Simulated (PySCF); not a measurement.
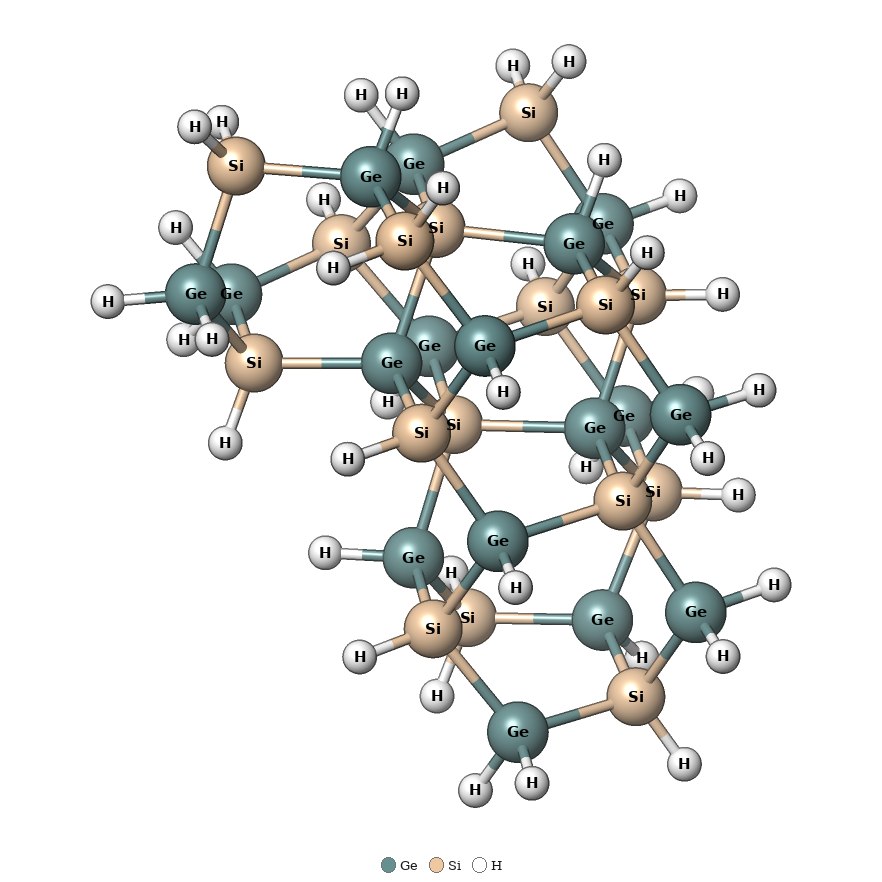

The geometry was computed by an optimisation with GFN2-xTB. No frequency run is at hand to confirm it as a minimum. Properties computed with PBE/def2-SVP, gas phase (PySCF 2.14.0). Excitations: vertical, linear response.

What is the dipole moment?

Answer. 0.34 D.

What is the mean static polarisability?

Answer. 996.2 bohr³.

Estimate the HOMO energy (Kohn–Sham orbital).

Answer. −5.65 eV.

Give the LUMO energy (Kohn–Sham orbital) at this level.

Answer. −2.44 eV.

The geometry is semi-empirical. Around Ge, Si such bond lengths and angles can be off by a tenth of an ångström or more and by several degrees, and values that hang on the shape move with them.

Time and hardware: the TDDFT PBE/def2-SVP run behind this (71 atoms in its input) took 3 min of wall time on 8 threads of Arm Neoverse N1, with a peak memory of 6.1 GiB. The host was shared with other jobs, which can slow a run.
